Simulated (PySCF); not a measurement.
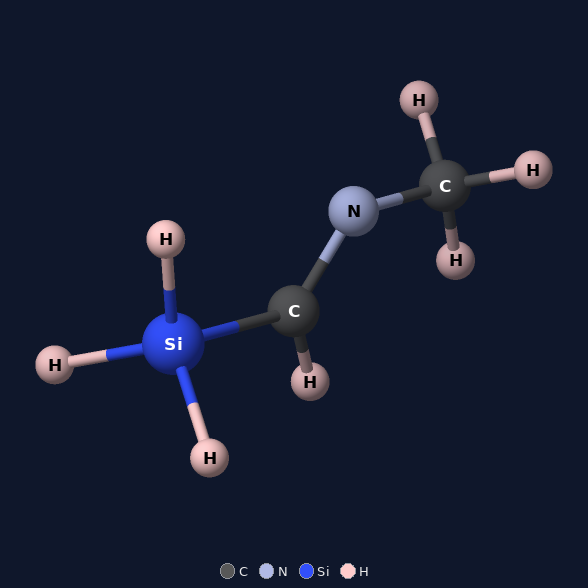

Ball-and-stick drawing of a structure. Every bond is drawn as one stick, whatever its order.

The geometry was computed by an optimisation with GFN2-xTB. No frequency run is at hand to confirm it as a minimum.

Description:

The molecule is C2H7NSi. As SMILES it reads `C/N=C/[SiH3]`. It has no ring. Among its groups: imine, Si–H bond. This geometry has Cs symmetry. Coordination: 1 C tetrahedral; 1 N bent; 1 C trigonal planar; 1 Si tetrahedral.

Time and hardware: the TDDFT PBE0/def2-SVPD run behind this (11 atoms in its input) needed 9.3 s of wall time on one thread (processor not recorded).
